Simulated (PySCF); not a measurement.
# Geometry relaxation of C$_{2}$H$_{6}$AlCl$_{3}$O

C$_{2}$H$_{6}$AlCl$_{3}$O, computed with PBE0-D3(BJ)/def2-SVPD geometry optimisation, gas phase (PySCF 2.14.0).

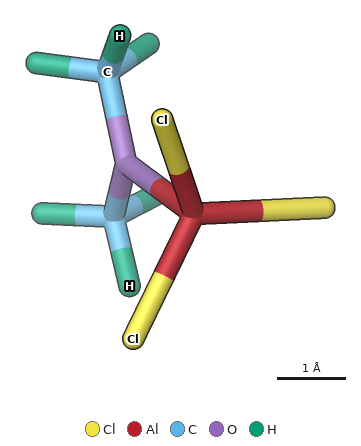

*The structure as given in the input (stick view, seen at an oblique angle). Sticks mark near contacts.*

Bond lengths as drawn: Al–Cl 2.06 to 2.09 Å, Al–O 2.06 Å, C–H 1.08 to 1.10 Å and C–O 1.40 to 1.41 Å.

Input file
```
{"job": {"xc": "PBE0", "basis": "def2-SVPD", "d3": "d3bj", "grid": 2, "kind": "geom", "shake": 0.01}, "charge": 0, "multiplicity": 1, "parts": [{"atoms": "0-3", "charge": 0, "multiplicity": 1}, {"atoms": "4-12", "charge": 0, "multiplicity": 1}]}
Cl     0.222825     1.401661     1.637038
Al    -0.149154     1.277281    -0.388547
Cl    -2.014021     0.603179    -0.982567
Cl     1.490769     0.823703    -1.601503
C      0.296610     4.335263    -0.209787
O     -0.335878     3.271503    -0.873169
C     -0.876590     3.654744    -2.114576
H     -0.413288     5.133465     0.017380
H      1.106390     4.757523    -0.791094
H      0.706327     3.944426     0.737972
H     -1.347986     2.769475    -2.550613
H     -1.644879     4.425368    -1.957202
H     -0.135142     4.049758    -2.788919
```

The first line tells a small driver script what to run in PySCF; the rest is the geometry in Å.

Launched with:
```bash
OMP_NUM_THREADS=1 python <driver script> task.json out
```

Output
```
step   0  E = -1776.98506667  max force = 0.024835
step   1  E = -1776.98819316  max force = 0.033177
step   2  E = -1776.99152968  max force = 0.003666
step   3  E = -1776.99212548  max force = 0.001805
step   4  E = -1776.99224118  max force = 0.001524
step   5  E = -1776.99229057  max force = 0.001242
step   6  E = -1776.99247608  max force = 0.002503
step   7  E = -1776.99261666  max force = 0.003664
step   8  E = -1776.99271825  max force = 0.002730
step   9  E = -1776.99276815  max force = 0.000740
step  10  E = -1776.99277454  max force = 0.000334
optimisation converged
```

Trajectory as extended XYZ (Å, eV, eV/Å), 8 of the 11 frames kept, from step=0 to step=10
```
13
Properties=species:S:1:pos:R:3:forces:R:3 step=0 energy=-48354.22660
Cl    0.2228    1.4017    1.6370    0.1666   0.0461   0.9833
Al   -0.1492    1.2773   -0.3886    0.1970   1.1834  -0.5600
Cl   -2.0140    0.6032   -0.9826   -0.7514  -0.3354  -0.2677
Cl    1.4908    0.8237   -1.6015    0.3996  -0.1989  -0.3414
C     0.2966    4.3353   -0.2098    0.3403  -0.0766   1.2771
O    -0.3359    3.2715   -0.8732    0.1060  -0.6969   0.1318
C    -0.8766    3.6547   -2.1146   -1.1237  -0.2604  -0.1124
H    -0.4133    5.1335    0.0174   -0.3442   0.0813   0.0045
H     1.1064    4.7575   -0.7911    0.4465   0.0371  -0.5201
H     0.7063    3.9444    0.7380   -0.1402   0.0849  -0.2512
H    -1.3480    2.7695   -2.5506   -0.0178  -0.0006  -0.0839
H    -1.6449    4.4254   -1.9572   -0.0603  -0.0137   0.0715
H    -0.1351    4.0498   -2.7889    0.7817   0.1496  -0.3315
13
Properties=species:S:1:pos:R:3:forces:R:3 step=1 energy=-48354.31168
Cl    0.3107    1.3003    1.7324   -0.0070  -0.0985  -0.1217
Al   -0.0767    1.2798   -0.3707    0.1560  -1.7060   0.3499
Cl   -1.9520    0.4335   -0.9703    0.1597  -0.0243   0.0689
Cl    1.5785    0.7507   -1.6213   -0.1324   0.0576   0.1193
C     0.3260    4.0791   -0.0519    0.1551   0.3842  -0.0111
O    -0.3365    3.0173   -0.7404   -0.2458   1.4676  -0.2675
C    -0.8589    3.4113   -2.0112    0.0191   0.1348  -0.3859
H    -0.3975    4.8837    0.1349   -0.0118  -0.0455  -0.0095
H     1.1557    4.4501   -0.6708   -0.0255  -0.0466   0.0050
H     0.7027    3.6820    0.8909    0.0028  -0.0647   0.0860
H    -1.3397    2.5395   -2.4627   -0.0133  -0.0379   0.0367
H    -1.5958    4.2084   -1.8620   -0.0337   0.0233   0.0651
H    -0.0345    3.7635   -2.6489   -0.0232  -0.0440   0.0649
13
Properties=species:S:1:pos:R:3:forces:R:3 step=3 energy=-48354.41868
Cl    0.3121    1.2339    1.7489   -0.0100   0.0057  -0.0588
Al   -0.0771    1.2035   -0.3430   -0.0569  -0.0278  -0.0410
Cl   -1.9258    0.3312   -0.9450    0.0773   0.0628   0.0122
Cl    1.5828    0.7254   -1.5864   -0.0290   0.0416   0.0267
C     0.3304    4.1085   -0.0553   -0.0224  -0.0183  -0.0801
O    -0.3579    3.0646   -0.7543   -0.0267  -0.0843   0.0647
C    -0.8695    3.4506   -2.0370    0.0546  -0.0213   0.0928
H    -0.3742    4.9294    0.1295    0.0031   0.0142  -0.0022
H     1.1784    4.4534   -0.6624    0.0121   0.0024   0.0038
H     0.6810    3.6870    0.8919   -0.0129   0.0208  -0.0143
H    -1.3647    2.5748   -2.4680   -0.0017   0.0004   0.0129
H    -1.5958    4.2612   -1.8947    0.0089   0.0079  -0.0066
H    -0.0377    3.7756   -2.6760    0.0035  -0.0040  -0.0101
13
Properties=species:S:1:pos:R:3:forces:R:3 step=4 energy=-48354.42183
Cl    0.2993    1.2221    1.7428   -0.0010  -0.0068  -0.0111
Al   -0.0828    1.2024   -0.3471   -0.0010  -0.0236   0.0056
Cl   -1.9313    0.3578   -0.9707    0.0120  -0.0131   0.0079
Cl    1.5804    0.7553   -1.5927    0.0171  -0.0077  -0.0045
C     0.3313    4.1118   -0.0586    0.0156  -0.0250  -0.0069
O    -0.3557    3.0578   -0.7409   -0.0469   0.0783   0.0523
C    -0.8646    3.4370   -2.0236   -0.0004  -0.0215  -0.0185
H    -0.3734    4.9354    0.1155    0.0016  -0.0011  -0.0114
H     1.1792    4.4496   -0.6702    0.0032  -0.0079   0.0020
H     0.6828    3.7058    0.8942   -0.0033   0.0065   0.0048
H    -1.3665    2.5602   -2.4444   -0.0089   0.0223  -0.0127
H    -1.5849    4.2542   -1.8885    0.0086   0.0046  -0.0040
H    -0.0319    3.7499   -2.6679    0.0033  -0.0052  -0.0033
13
Properties=species:S:1:pos:R:3:forces:R:3 step=6 energy=-48354.42822
Cl    0.2664    1.2115    1.7462   -0.0001  -0.0038   0.0703
Al   -0.0988    1.2058   -0.3414    0.0602   0.0606  -0.0653
Cl   -1.9019    0.3031   -0.9919   -0.0622  -0.0116  -0.0270
Cl    1.5985    0.8352   -1.5686    0.0207  -0.0073  -0.0167
C     0.3362    4.0936   -0.0599    0.0500   0.0931  -0.0102
O    -0.4075    3.0695   -0.7226   -0.0930  -0.1287   0.0332
C    -0.8743    3.4484   -2.0213    0.0158   0.0584  -0.0398
H    -0.3151    4.9668    0.0756    0.0036   0.0040  -0.0041
H     1.2145    4.3570   -0.6656    0.0087  -0.0052   0.0078
H     0.6468    3.6979    0.9111   -0.0097  -0.0104   0.0065
H    -1.4332    2.6039   -2.4342   -0.0025  -0.0403   0.0305
H    -1.5350    4.3187   -1.9168    0.0099   0.0051   0.0125
H    -0.0147    3.6878   -2.6626   -0.0014  -0.0139   0.0023
13
Properties=species:S:1:pos:R:3:forces:R:3 step=7 energy=-48354.43205
Cl    0.2289    1.1973    1.7498   -0.0046  -0.0042   0.0875
Al   -0.1110    1.2137   -0.3405    0.0889   0.0856  -0.0799
Cl   -1.8770    0.2729   -1.0284   -0.0874  -0.0184  -0.0385
Cl    1.6177    0.9142   -1.5475    0.0098  -0.0021  -0.0116
C     0.3439    4.0783   -0.0619    0.0637   0.1339  -0.0015
O    -0.4524    3.0803   -0.7032   -0.0710  -0.1884   0.0303
C    -0.8852    3.4547   -2.0152    0.0063   0.0699  -0.0567
H    -0.2549    4.9931    0.0344    0.0027   0.0015  -0.0013
H     1.2457    4.2681   -0.6609    0.0054  -0.0066   0.0081
H     0.6171    3.6976    0.9263   -0.0159  -0.0162   0.0027
H    -1.4958    2.6385   -2.4116   -0.0011  -0.0447   0.0426
H    -1.4867    4.3694   -1.9369    0.0065   0.0033   0.0136
H    -0.0083    3.6209   -2.6564   -0.0034  -0.0137   0.0048
13
Properties=species:S:1:pos:R:3:forces:R:3 step=9 energy=-48354.43617
Cl    0.1736    1.1649    1.7523   -0.0089   0.0041  -0.0047
Al   -0.1127    1.2242   -0.3502    0.0380   0.0184  -0.0069
Cl   -1.8535    0.2719   -1.1021   -0.0087  -0.0024  -0.0048
Cl    1.6514    0.9890   -1.5244   -0.0176   0.0000   0.0114
C     0.3593    4.0726   -0.0639   -0.0013  -0.0022   0.0019
O    -0.4804    3.0873   -0.6809    0.0196  -0.0238  -0.0020
C    -0.9018    3.4543   -2.0017   -0.0189   0.0079  -0.0016
H    -0.1958    5.0175   -0.0124   -0.0008  -0.0019  -0.0011
H     1.2790    4.1918   -0.6535   -0.0005  -0.0023   0.0014
H     0.5951    3.7128    0.9419   -0.0048  -0.0023   0.0003
H    -1.5648    2.6617   -2.3615    0.0011   0.0022   0.0053
H    -1.4441    4.4061   -1.9403    0.0020   0.0015   0.0003
H    -0.0232    3.5450   -2.6551    0.0009   0.0008   0.0005
13
Properties=species:S:1:pos:R:3:forces:R:3 step=10 energy=-48354.43634
Cl    0.1646    1.1642    1.7511   -0.0061   0.0009  -0.0088
Al   -0.1101    1.2246   -0.3532    0.0150  -0.0004   0.0031
Cl   -1.8499    0.2746   -1.1135    0.0037  -0.0012   0.0006
Cl    1.6578    0.9893   -1.5201   -0.0094  -0.0010   0.0073
C     0.3618    4.0711   -0.0637   -0.0076  -0.0142   0.0009
O    -0.4780    3.0859   -0.6813    0.0172   0.0040  -0.0117
C    -0.9045    3.4557   -2.0000   -0.0158   0.0006   0.0100
H    -0.1935    5.0160   -0.0128    0.0009   0.0003   0.0001
H     1.2820    4.1895   -0.6524    0.0003   0.0000   0.0014
H     0.5955    3.7104    0.9422   -0.0001   0.0024   0.0022
H    -1.5705    2.6641   -2.3563   -0.0006   0.0055  -0.0038
H    -1.4446    4.4084   -1.9348    0.0018   0.0012  -0.0011
H    -0.0286    3.5452   -2.6572    0.0007   0.0018  -0.0001
```

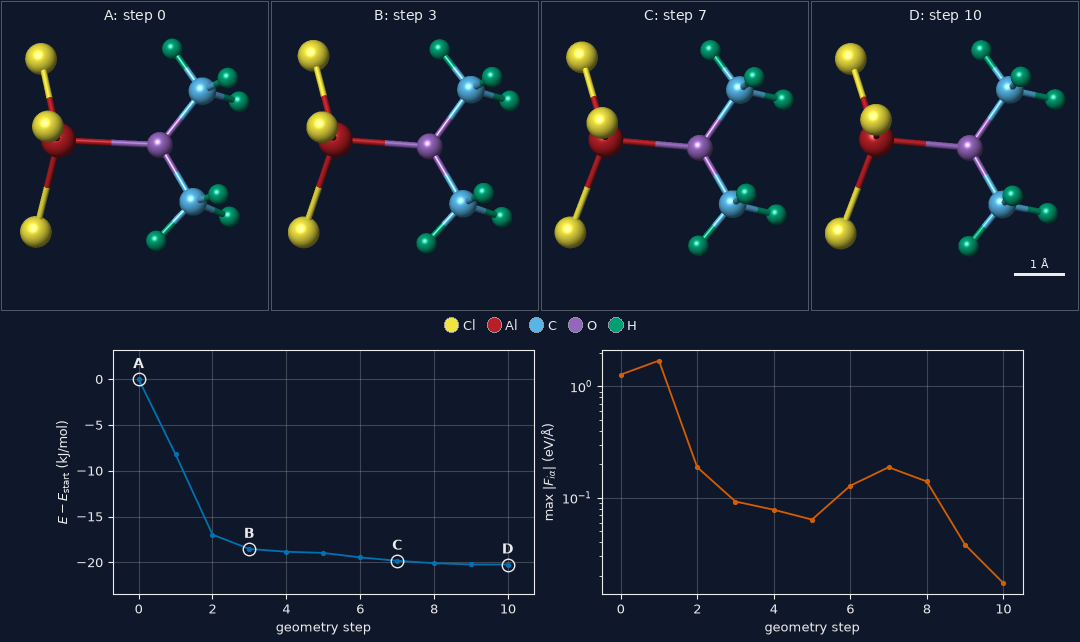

*Frames of the relaxation (ball-and-stick view, seen at a tilt) above the curves, on which the letters mark them (steps are counted from 0).*

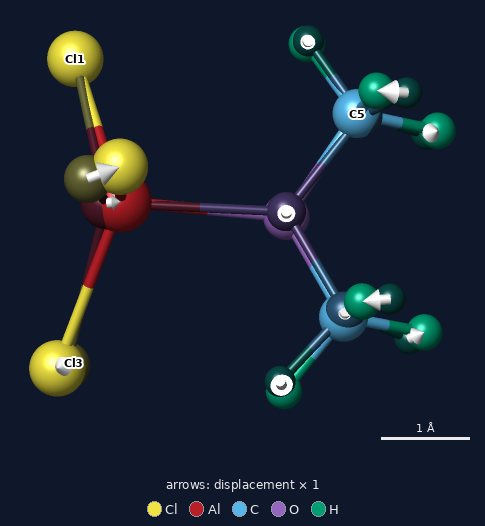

*Start (faint) and end (solid) with the displacements as white arrows, at true length (ball-and-stick view, seen at a tilt). The two geometries are laid on each other by the best rigid fit.*

Over 10 geometry steps the energy falls by 20.2 kJ/mol. Largest force component: 1.3 eV/Å at the start, 0.017 eV/Å at the end. The largest move after the best rigid fit is that of Cl4, 0.40 Å. Largest moves by element: Cl 0.40 Å, H 0.37 Å, O 0.21 Å, Al 0.16 Å, C 0.11 Å. Distances before and after: Al2–O6 2.061 → 1.926 Å, Cl1–Al2 2.063 → 2.123 Å, Al2–Cl3 2.070 → 2.123 Å, Al2–Cl4 2.090 → 2.131 Å. Among the angles that change: Al2–O6–C5 125.5° → 118.6°, O6–C7–H13 112.8° → 109.5°, Cl3–Al2–O6 99.6° → 102.4°. (Atoms are counted from 1 in the order of the input.)

Key numbers

| quantity | value |
| --- | --- |
| outcome | converged |
| total energy | −1776.992775 hartree |
| dipole moment | 6.37 D |
| point group | C1 |
| hardware | 1 CPU thread, shared host |
| wall time | 3.1 min |
| peak memory | 0.98 GiB |

Hardware used: one thread of Intel Xeon 6975P-C. The machine was shared with other jobs.
